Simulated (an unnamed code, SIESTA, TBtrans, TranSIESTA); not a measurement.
# Green-function transport: Au chain with one Pt atom in line (relaxed at zero bias, lead layers held)

A study of how the conductance of Au chain with one Pt atom in line (relaxed at zero bias, lead layers held) changes with the level of theory. The current runs along the third cell vector; the first and last atoms are layers of the leads.

Main program and level: SIESTA 5.4.2, the unnamed code, TranSIESTA 5.4.2 and TBtrans 5.4.2; PBE, numerical atomic orbitals (DZP), PseudoDojo norm-conserving files converted to PSML; other levels are named step by step, in the first sound run; inputs show where later runs differ.

## Step 1: Starting point

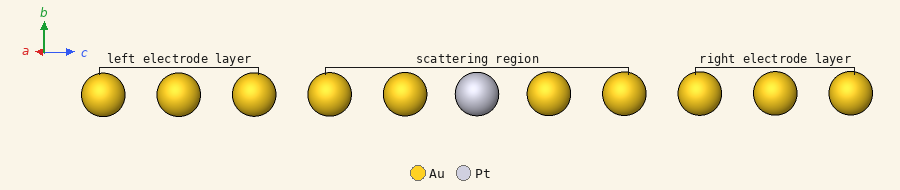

The cell as given, from the side, with the c axis across the page (gold yellow, platinum light grey).

The cell holds 11 atoms: 10 Au and 1 Pt. Cell: a = 9.000 Å, b = 9.000 Å, c = 28.353 Å, α = 90.0°, β = 90.0°, γ = 90.0°. Regions: left electrode layer, 3 atoms (3 Au); scattering region, 5 atoms (4 Au and 1 Pt); right electrode layer, 3 atoms (3 Au). Vacuum lies along a and b. The structure's axis is c.

## Step 2: Relaxing the channel

Contact distances set the coupling to the leads, so they are relaxed before any transport step; the lead layers are held so that they stay copies of the electrode cell.

Contents of RELAX.fdf:

```
SystemLabel RELAX
NumberOfAtoms 11
NumberOfSpecies 2
%block ChemicalSpeciesLabel
  1 79 Au
  2 78 Pt
%endblock ChemicalSpeciesLabel
LatticeConstant 1.0 Ang
%block LatticeVectors
  9.000000 0.000000 0.000000
  0.000000 9.000000 0.000000
  0.000000 0.000000 28.353200
%endblock LatticeVectors
AtomicCoordinatesFormat Ang
%block AtomicCoordinatesAndAtomicSpecies
  4.500000 4.500000 1.300000 1
  4.500000 4.500000 3.900000 1
  4.500000 4.500000 6.500000 1
  4.500000 4.500000 9.100000 1
  4.500000 4.500000 11.700000 1
  4.500000 4.500000 14.176600 2
  4.500000 4.500000 16.653200 1
  4.500000 4.500000 19.253200 1
  4.500000 4.500000 21.853200 1
  4.500000 4.500000 24.453200 1
  4.500000 4.500000 27.053200 1
%endblock AtomicCoordinatesAndAtomicSpecies
XC.Functional GGA
XC.Authors PBE
PAO.BasisSize DZP
PAO.EnergyShift 0.01 Ry
PAO.SplitNorm 0.15
Mesh.Cutoff 300 Ry
ElectronicTemperature 800 K
Spin non-polarized
MaxSCFIterations 100
SCF.MustConverge false
SCF.DM.Tolerance 0.0002
SCF.H.Tolerance 0.002 eV
SCF.Mixer.Method Pulay
SCF.Mixer.Weight 0.1
SCF.Mixer.History 10
WriteMullikenPop 1
%block kgrid.MonkhorstPack
  1 0 0 0.0
  0 1 0 0.0
  0 0 4 0.0
%endblock kgrid.MonkhorstPack
MD.TypeOfRun Broyden
MD.Steps 40
MD.MaxForceTol 0.05 eV/Ang
MD.MaxDispl 0.15 Ang
Geometry.Must.Converge false
WriteForces true
WriteMDXmol true
%block Geometry.Constraints
  atom [1 -- 3]
  atom [9 -- 11]
%endblock Geometry.Constraints
```

The run is started by

```console
$ OMP_NUM_THREADS=1 mpirun -n 2 siesta RELAX.fdf > relax.out
```

Numbers of over 12 decimals in the logs are rounded to 6 here.

The log of the run:

```text
[set-up: chosen lines alone; mixer, timer, moment and ruler lines and repeats of a warning are left out throughout]
                           *  WELCOME TO SIESTA  *
reinit: Reading from file RELAX.fdf
reinit: System Label: RELAX
Semicore shell(s) with  8 electrons included in the valence for Au
Semicore shell(s) with  8 electrons included in the valence for Pt
%block PAO.Basis                 # Define Basis set
# WARNING: This information might be incomplete!
Au                    5                    # Species label, number of l-shells
 n=5   0   1                         # n, l, Nzeta
   2.437
   1.000
 n=6   0   2                         # n, l, Nzeta
   6.130      4.444
   1.000      1.000
 n=5   1   1                         # n, l, Nzeta
   2.867
   1.000
 n=6   1   1                         # n, l, Nzeta
   6.130
   1.000
 n=5   2   2                         # n, l, Nzeta
   4.668      3.122
   1.000      1.000
Pt                    5                    # Species label, number of l-shells
 n=5   0   1                         # n, l, Nzeta
   2.496
   1.000
 n=6   0   2                         # n, l, Nzeta
   6.393      4.658
   1.000      1.000
 n=5   1   1                         # n, l, Nzeta
   2.949
   1.000
 n=6   1   1                         # n, l, Nzeta
   6.393
   1.000
 n=5   2   2                         # n, l, Nzeta
   4.859      3.270
   1.000      1.000
%endblock PAO.Basis
siesta: System type = chain
initatomlists: Number of atoms, orbitals, and projectors:     11   209   282
redata: Spin configuration                          = none
redata: Mesh Cutoff                                 =   300.0000 Ry
redata: Max. number of SCF Iter                     =      100
Total number of electrons:   208.000000
siesta: k-grid: Number of k-points = 3
  [ 1 -- 3 ]
  [ 9 -- 11 ]
                        Begin Broyden opt. move =      0
Attempting to read DM from file... Failed...
InitMesh: MESH = 96 x 96 x 300 = 2764800
InitMesh: Mesh cutoff (required, used) =   300.000   309.414 Ry
[...]
iscf     Eharris(eV)        E_KS(eV)     FreeEng(eV)     dDmax    Ef(eV) dHmax(eV)
   scf:    1   -43646.674442   -43773.894172   -43774.087688  2.874152 -1.182090 23.406286
   scf:    2   -43830.729210   -43804.840968   -43805.066860  0.489802 -2.326700 15.873973
   scf:    3   -43786.249611   -43813.538248   -43813.881325  1.336028 -4.176644 28.070661
   scf:    4   -43781.274647   -43826.572239   -43826.957164  0.653768 -5.029990 17.337418
   scf:    5   -43838.387571   -43836.725917   -43837.096779  0.406802 -5.129836  1.696975
   scf:    6   -43836.733862   -43836.905542   -43837.300867  0.083487 -5.079057  1.357579
   scf:    7   -43836.430744   -43836.815921   -43837.211885  0.085877 -5.094214  1.761993
   scf:    8   -43836.965731   -43836.963672   -43837.351438  0.028725 -5.113721  0.218290
   scf:    9   -43836.939336   -43836.956377   -43837.352893  0.010775 -5.129786  0.265194
   scf:   10   -43836.936287   -43836.954352   -43837.355196  0.024147 -5.133000  0.464671
   scf:   11   -43836.513560   -43836.824228   -43837.226686  0.027701 -5.158203  1.899778
   scf:   12   -43836.929846   -43836.960287   -43837.357624  0.026103 -5.152932  0.215671
[... 42 or more further cycles, with the geometry moves between them ...]
   scf:    5   -43836.684181   -43836.721252   -43837.111973  0.012506 -5.153880  2.139705
   scf:    6   -43836.671519   -43836.936718   -43837.337847  0.043437 -5.165911  1.250204
   scf:    7   -43836.729191   -43836.927740   -43837.330464  0.032419 -5.150340  1.316962
   scf:    8   -43836.997568   -43836.974940   -43837.377654  0.010189 -5.154925  0.417331
   scf:    9   -43836.973306   -43836.974138   -43837.377110  0.000587 -5.154623  0.444177
   scf:   10   -43836.982372   -43836.980733   -43837.382648  0.005764 -5.157019  0.018716
mix: Pulay -- inversion failed, > SVD [rank/size] 5 / 9
   scf:   11   -43836.978731   -43836.979836   -43837.382389  0.001564 -5.156171  0.095358
   scf:   12   -43836.978620   -43836.979937   -43837.382091  0.003002 -5.157680  0.130506
   scf:   13   -43836.980585   -43836.980717   -43837.382630  0.001518 -5.157288  0.030119
   scf:   14   -43836.980712   -43836.980714   -43837.382634  0.000022 -5.157289  0.028687
   scf:   15   -43836.980211   -43836.980500   -43837.382666  0.000542 -5.157215  0.010638
   scf:   16   -43836.980687   -43836.980597   -43837.382672  0.000181 -5.157248  0.000834
SCF Convergence by DM+H criterion
max |DM_out - DM_in|         :     0.0001814269
max |H_out - H_in|      (eV) :     0.0008343544
SCF cycle converged after 16 iterations
[...]
siesta: E_KS(eV) =           -43836.9806
[...]
Max    0.036524    constrained
[...]
outcoor: Relaxed atomic coordinates (Ang):
[...]
siesta: Final energy (eV):
siesta:  Band Struct. =   -7084.624709
siesta:       Kinetic =   12661.056749
siesta:       Hartree =   31066.148610
siesta:         Edftu =       0.000000
siesta:       Eso     =       0.000000
siesta:    Ext. field =       0.000000
siesta:         Exch. =   -7290.163217
siesta:         Corr. =    -439.128274
siesta:     Bulk bias =       0.000000
siesta:   Exch.-corr. =   -7729.291491
siesta:  Ion-electron =  -76337.197277
siesta:       Ion-ion =   -3497.697189
siesta:       Ekinion =       0.000000
siesta: D3 dispersion =       0.000000
siesta:         Total =  -43836.980597
siesta:         Fermi =      -5.157248
siesta: Atomic forces (eV/Ang):
siesta:      1    0.000000   -0.000000    0.042446
siesta:      2   -0.000000   -0.000000   -0.020801
siesta:      3   -0.000000    0.000000   -0.090307
siesta:      4    0.000000   -0.000000    0.036524
siesta:      5   -0.000000    0.000000    0.018288
siesta:      6    0.000000    0.000000   -0.000001
siesta:      7    0.000000    0.000000   -0.018289
siesta:      8   -0.000000   -0.000000   -0.036522
siesta:      9   -0.000000    0.000000    0.090305
siesta:     10    0.000000    0.000000    0.020801
siesta:     11    0.000000    0.000000   -0.042445
siesta: ----------------------------------------
siesta:    Tot    0.000000   -0.000000   -0.000001
[...]
WARNING: BASIS_ENTHALPY and BASIS_HARRIS_ENTHALPY files are deprecated. They will be removed in future releases.
[...]
Mulliken Atomic Populations:
Atom #   charge [q] valence [e]  Species
     1    -0.003627   19.003627  Au
     2     0.004967   18.995033  Au
     3    -0.007616   19.007616  Au
     4     0.004095   18.995905  Au
     5     0.019332   18.980668  Au
     6    -0.034300   18.034300  Pt
     7     0.019332   18.980668  Au
     8     0.004095   18.995905  Au
     9    -0.007616   19.007616  Au
    10     0.004967   18.995033  Au
    11    -0.003627   19.003627  Au
--------------------
 Total    -0.000000
[...]
Job completed
Job completed
```

Relaxation path:

```tsv
step	energy less that of the first step (eV)
1	0.0000
2	-0.0115
3	-0.0178
```

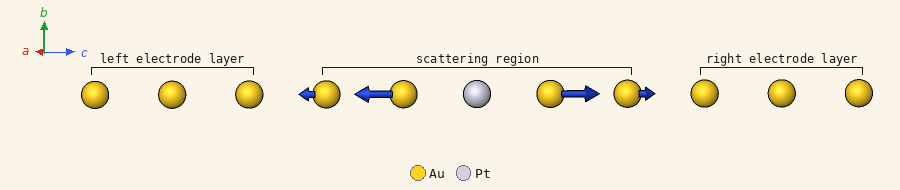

Displacements in the relaxation, exaggerated; the longest in the cell stands for 0.04 Å.

The atoms that moved most (Å):

```tsv
atom	dx	dy	dz	length
Au7	0.000	0.000	0.042	0.042
Au5	0.000	0.000	-0.042	0.042
Au4	0.000	0.000	-0.019	0.019
Au8	0.000	0.000	0.019	0.019
```

Numbers from this step:

- free energy: -43837.3827 eV
- Fermi energy: -5.157 eV
- orbitals: 209
- largest force component on a free atom: 0.03652 eV/Å
- geometry steps: 4

The path lists 3 of the run's 4 geometries; the energy of the last one is missing from the table. From the first geometry to the last the energy changes by -0.0194 eV.

## Step 3: The same cell by plane waves

This step: PBE, plane waves with PAW; transmission by layers (unnamed code).

Plane waves have no basis tied to the atoms, so this run checks the orbital bases from outside. It uses PAW potentials and a periodic cell whose end atoms stand for the leads. Level: PBE, plane waves with PAW; transmission by layers.

Contents of input.yaml:

```yaml
crystal:
  lattice:
    - [9.0, 0.0, 0.0]
    - [0.0, 9.0, 0.0]
    - [0.0, 0.0, 28.3532]
  atoms:
    - { symbol: Au, position: [0.5000000001, 0.5000000001, 0.0458502039] }
    - { symbol: Au, position: [0.5000000001, 0.5000000001, 0.1375506116] }
    - { symbol: Au, position: [0.5000000001, 0.5000000001, 0.2292510193] }
    - { symbol: Au, position: [0.5000000001, 0.5000000001, 0.3202962856] }
    - { symbol: Au, position: [0.5000000001, 0.5000000001, 0.4111725319] }
    - { symbol: Pt, position: [0.5000000001, 0.5000000001, 0.5000000011] }
    - { symbol: Au, position: [0.5000000001, 0.5000000001, 0.5888274683] }
    - { symbol: Au, position: [0.5000000001, 0.5000000001, 0.6797037097] }
    - { symbol: Au, position: [0.5000000001, 0.5000000001, 0.7707489809] }
    - { symbol: Au, position: [0.5000000001, 0.5000000001, 0.8624493886] }
    - { symbol: Au, position: [0.5000000001, 0.5000000001, 0.9541497963] }
kpoints:
  mp_grid: { grid: [1, 1, 3] }
hamiltonian:
  xc: pbe
scf:
  occupations: { method: fermi_dirac, width: 0.05 }
output:
  transmission:
    leads: [[0, 1]]
    e_range: [-2.0, 2.0]
    de: 0.05
    kmesh: [1, 1]
    reduced_basis: true
  write_potential: true
  write_density: true
  volumetric_format: npy
```

The run is started by

```console
$ dft run input.yaml --threads 2 --pin off --max-ram 4096MiB --backend cpu --events-out ev --progress --plain --runs-dir out
```

The log of the run:

```text
Engine: dft, aarch64-unknown-linux-gnu
Pseudopotentials: kind: paw
Pseudopotential: Au, paw, valence charge 19, recommended cutoff 420 eV (normal), Au.paw
Pseudopotential: Pt, paw, valence charge 18, recommended cutoff 420 eV (normal), Pt.paw
Functional definition: PBE
  parameter kappa = 0.804
  parameter beta = 0.066725
  exchange = pbe_x(kappa = kappa, mu = beta*pi^2/3)
  correlation = pbe_c(beta = beta)
Crystal: 11 atoms, lattice volume = 2296.609 Å³
Basis set: ecut = 420 eV, 44771 PW (Γ)
Bands: 125, of which v1, the nominal top of the filled ones, is band 104 counted from 1 (103 counted from 0)
Symmetry: 16 space group operations
Space group: P4/mmm (ITA 123), of the structure as read, at distance tolerance 1.3e-4 Å
k-points: 2 of 3
Non-local potential: Au, projectors of the file, l = 0: 3, l = 1: 2, l = 2: 2, l = 3: 1
Non-local potential: Pt, projectors of the file, l = 0: 3, l = 1: 2, l = 2: 2, l = 3: 1
PAW form: soft (Blöchl's): semilocal exchange-correlation on the pseudo side does not see the compensation charge
PAW one-centre angular grid: Au, 590 points (default); XC on 64 Gauss nodes
PAW one-centre angular grid: Pt, 590 points (default); XC on 64 Gauss nodes
Initial density: superposition of atomic densities (neutral atoms: chi_scale 0, normalization atom), corrected by the library's trained network
Initial wavefunctions: pseudopotential atomic-orbital guess
Functional: x = pbe(κ = 0.804, μ = 0.219515), c = pbe(β = 0.066725)
SCF iter   1: F=—  HF=-143998.257363 eV  |F-HF|=—  |Δ(HF+E_count)|=         —  Δρ=5.62e-3  dr2=2.87e0  ethr=1.77e-3  ⟨swp⟩=6.5  Hψ=883  notcnv=0  defer=10
preconditioner: auto → LDOS  [metal: Δε(μ)=0.009 eV  Ē_g=5.960 eV  σ=0.050 eV  W_gap=0.04  n_scr=244 (ndim 8)  ℏωp=8.5 eV  f_vac=0.788  D(μ)=28.38/eV (n_scr^D=120)  β→1.0]
SCF iter   2: F=—  HF=-143998.221374 eV  |F-HF|=—  |Δ(HF+E_count)|=   3.60e-2  Δρ=5.72e-3  dr2=3.31e0  ethr=1.38e-3  ⟨swp⟩=3.0  Hψ=315  notcnv=0  defer=21
SCF iter   3: F=—  HF=-143998.175645 eV  |F-HF|=—  |Δ(HF+E_count)|=   4.57e-2  Δρ=2.05e-3  dr2=5.65e-1  ethr=1.38e-3  ⟨swp⟩=1.0  Hψ=229  notcnv=0  defer=21
SCF iter   4: F=—  HF=-143998.173610 eV  |F-HF|=—  |Δ(HF+E_count)|=   2.04e-3  Δρ=1.73e-3  dr2=2.72e-1  ethr=2.72e-4  ⟨swp⟩=2.0  Hψ=263  notcnv=0  defer=21
SCF iter   5: F=—  HF=-143998.171430 eV  |F-HF|=—  |Δ(HF+E_count)|=   2.18e-3  Δρ=7.86e-4  dr2=5.88e-2  ethr=1.31e-4  ⟨swp⟩=1.0  Hψ=229  notcnv=0  defer=21
SCF iter   6: F=—  HF=-143998.172742 eV  |F-HF|=—  |Δ(HF+E_count)|=   1.31e-3  Δρ=3.65e-4  dr2=8.18e-3  ethr=2.83e-5  ⟨swp⟩=1.0  Hψ=229  notcnv=0  defer=21
SCF iter   7: F=—  HF=-143998.172764 eV  |F-HF|=—  |Δ(HF+E_count)|=   2.22e-5  Δρ=2.82e-4  dr2=4.61e-3  ethr=3.93e-6  ⟨swp⟩=1.0  Hψ=257  notcnv=0  defer=21
SCF iter   8: F=—  HF=-143998.172725 eV  |F-HF|=—  |Δ(HF+E_count)|=   3.87e-5  Δρ=2.51e-4  dr2=4.16e-3  ethr=2.22e-6  ⟨swp⟩=1.0  Hψ=225  notcnv=0  defer=21
SCF iter   9: F=—  HF=-143998.172645 eV  |F-HF|=—  |Δ(HF+E_count)|=   8.00e-5  Δρ=1.47e-4  dr2=1.74e-3  ethr=2.00e-6  ⟨swp⟩=1.0  Hψ=225  notcnv=0  defer=21
SCF iter  10: F=—  HF=-143998.172667 eV  |F-HF|=—  |Δ(HF+E_count)|=   2.16e-5  Δρ=6.67e-5  dr2=3.56e-4  ethr=8.34e-7  ⟨swp⟩=1.0  Hψ=225  notcnv=0  defer=21
SCF iter  11: F=—  HF=-143998.172713 eV  |F-HF|=—  |Δ(HF+E_count)|=   4.59e-5  Δρ=3.63e-5  dr2=7.01e-5  ethr=1.71e-7  ⟨swp⟩=1.0  Hψ=225  notcnv=0  defer=21
SCF iter  12: F=—  HF=-143998.173752 eV  |F-HF|=—  |Δ(HF+E_count)|=   1.04e-3  Δρ=2.72e-5  dr2=3.47e-5  ethr=3.37e-8  ⟨swp⟩=1.0  Hψ=225  notcnv=0  defer=21
SCF iter  13: F=—  HF=-143998.173755 eV  |F-HF|=—  |Δ(HF+E_count)|=   3.37e-6  Δρ=1.78e-5  dr2=1.41e-5  ethr=1.67e-8  ⟨swp⟩=2.0  Hψ=318  notcnv=0  defer=21
SCF iter  14: F=—  HF=-143998.173756 eV  |F-HF|=—  |Δ(HF+E_count)|=   5.78e-7  Δρ=8.30e-6  dr2=3.39e-6  ethr=6.78e-9  ⟨swp⟩=2.0  Hψ=336  notcnv=0  defer=21
SCF iter  15: F=—  HF=-143998.173756 eV  |F-HF|=—  |Δ(HF+E_count)|=   1.19e-7  Δρ=3.96e-6  dr2=6.20e-7  ethr=1.63e-9  ⟨swp⟩=2.0  Hψ=347  notcnv=0  defer=21
SCF iter  16: F=—  HF=-143998.173756 eV  |F-HF|=—  |Δ(HF+E_count)|=   1.37e-7  Δρ=2.30e-6  dr2=2.67e-7  ethr=2.98e-10  ⟨swp⟩=2.0  Hψ=281  notcnv=0  defer=21
SCF iter  17: F=—  HF=-143998.173756 eV  |F-HF|=—  |Δ(HF+E_count)|=   5.99e-8  Δρ=1.57e-6  dr2=1.29e-7  ethr=1.29e-10  ⟨swp⟩=1.5  Hψ=226  notcnv=0  defer=21
SCF iter  18: F=-143998.173756 eV  HF=-143998.173756 eV  |F-HF|=1.66e-8  |Δ(HF+E_count)|=   5.62e-9  Δρ=7.94e-7  dr2=3.22e-8  ethr=4.81e-11  ⟨swp⟩=18.0  Hψ=795  notcnv=0
SCF 1 converged in 18 iterations: F = -143998.173756 eV  dr2 = 3.22e-8
  greatest PAW one-centre occupation: 1.000 electrons in one spin orbital (limit 2), on the Au atom at site 6 (counted from 0), in its partial waves of l = 0
transmission: 36 of 216 steps passed
transmission: 72 of 216 steps passed
[...]
transmission: 216 of 216 steps passed
WARN: The output density's exchange-correlation potential varies sharply where the density is thin. Do not read a vacuum level from v_tot or v_xc, or from such a field of the output density. On a cell that repeats whose density bears no net charge and no dipole along the vacuum's axis use v_es (v_loc + v_h of the components); under efield.dipole_correction with no amplitude use v_es + v_field, which holds any externa [...]
SCF converged after 18 iterations
Free energy (F): -143998.173756 eV
Harris-Foulkes:  -143998.173756 eV  (|F-HF|=1.66e-8)
Internal energy: -143997.939686 eV  (E = F + TS)
E sigma→0 (E₀):  -143998.056721 eV
Entropy (-TS):   -0.234070 eV (-21.279 meV/atom)
Fermi energy:    -4.288870 eV
--- Per-component energies (eV) ---
  E_band       = -6911.726168
  E_kinetic    = 6692.211010
  E_local      = -69830.997611  (includes V_loc(G=0)·N_el)
  E_nonlocal   = 951.994915
  E_hartree    = 31112.319261
  E_xc         = -2518.567135
  E_vxc        = -3020.050357  (∫ρ·V_xc dr)
  E_paw        = -106533.651473  (= ΣΔE_a)
  E_vpaw       = -3929.539637  (= ΣTr[D̂ρ^β])
  E_aug_tail   = 0.014606  (compensation charges beyond the density's cutoff)
  E_ewald      = -3871.263260
  E_smearing   = -0.234070  (= −TS)
  E_closure    = -0.000000  (closes the sum)
  Σ components = -143998.173756   (vs F -143998.173756, Δ=0.00e0)
--- Band table (eV) ---
  k-point 0: bands = [... 100 lower, -4.5262, -4.4548, -4.3883, -4.2806, -4.2806, -4.2637, -2.8408, -2.7932, ... 17 higher]
  k-point 1: bands = [... 100 lower, -4.4706, -4.4706, -4.3675, -4.3067, -4.3067, -3.9899, -3.4795, -2.0418, ... 17 higher]
--- Transmission ---
  basis      : 717 plane waves across, 36 finite elements along
  points     : 1, standing for a mesh of 1 x 1
  energies   : 81 from -2.000000 to 2.000000 eV about the Fermi level, 0.050000 eV apart; the leads are filled to 0.000000 eV, and channels, transmission and decay are at 0.000000 eV
  crystal 0  : Au1, at the sites [0, 1], period 2.6000 Å, over 15.60 Å; its Hamiltonian steps by up to 47.9 meV: too much for a lead, lay more layers or, if its atoms are ordered, name the step of that order
    offset         : up to 0.0000 Å between an atom of the period and one for which it stands
    channels       : 1.000000e0 a spin
    conductance    : none, the energies end too early or step too widely for 300 K: set another output.transmission.e_range or a lower de, or, where they end at an eighth of basis.ecutwfc, a higher one
  junction   : crystal 0 to crystal 0, 0.70 to 26.45 Å
    transmission   : 7.778569e-1 a spin
    error estimate : 4.889024e-5 a spin from the reduction of the transverse basis, at the most 1.068695e-3 at -0.900000 eV
    conductance    : none, the energies end too early or step too widely for 300 K: set another output.transmission.e_range or a lower de, or, where they end at an eighth of basis.ecutwfc, a higher one
```

It took 1.9 min on 2 threads; peak memory 2.8 GiB; 3 min of CPU time.

This step gave:

```yaml
free_energy: -143998.1738 eV
transmission_at_the_fermi_level: 0.7779
```

One spin. Transmission against energy, zero at the Fermi level:

```tsv
energy (eV)	transmission
-2.0000	1.97
-1.7500	1.86
-1.5000	1.66
-1.2500	1.15
-1.2000	1.22
-1.0000	1.81
-0.9500	2.06
-0.7500	1.99
-0.5000	1.81
-0.2500	1.58
0.0000	0.778
0.2500	0.957
0.5000	0.978
0.7500	0.987
1.0000	0.992
1.2500	0.994
1.5000	0.995
1.7500	0.996
2.0000	0.996
```

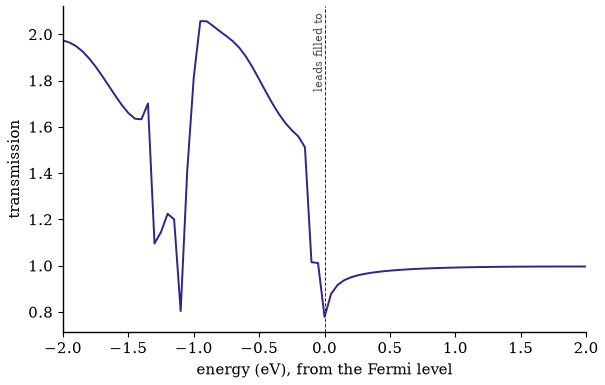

Transmission, plotted against energy.

One spin. The open channels of the lead by energy, zero at the Fermi level:

```tsv
energy (eV)	open channels of the lead
-2.000	3
-1.800	3
-1.600	3
-1.400	3
-1.200	5
-1.000	6
-0.800	4
-0.600	4
-0.400	4
-0.200	4
0.000	1
0.200	1
0.400	1
0.600	1
0.800	1
1.000	1
1.200	1
1.400	1
1.600	1
1.800	1
2.000	1
```

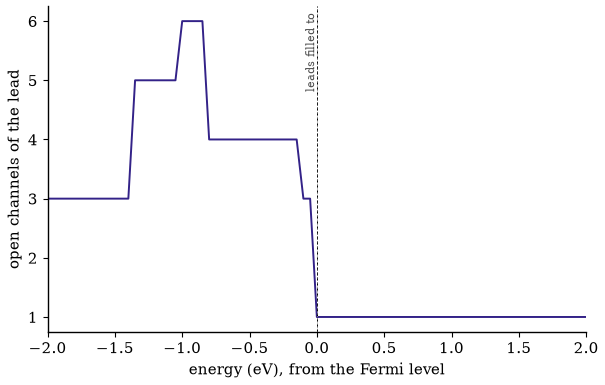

Open channels of the lead, plotted against energy.

The transmission at the Fermi level is 0.778.

At the Fermi level the transmission is 0.778.

(Continued in part 2 of 4.)

[Logs are printed without paths, hosts, clocks, repeated set-up lines and the standing remarks that a program may print on its own settings, such as how far it seeks lower states.]

[Hosts, paths, dates, database ids (printed as entryN), source tags and the programs' standing remarks are cut or masked in the printed files.]

[The hand estimate by Mott's formula is printed only where it lies within 25 % of the full integral.]
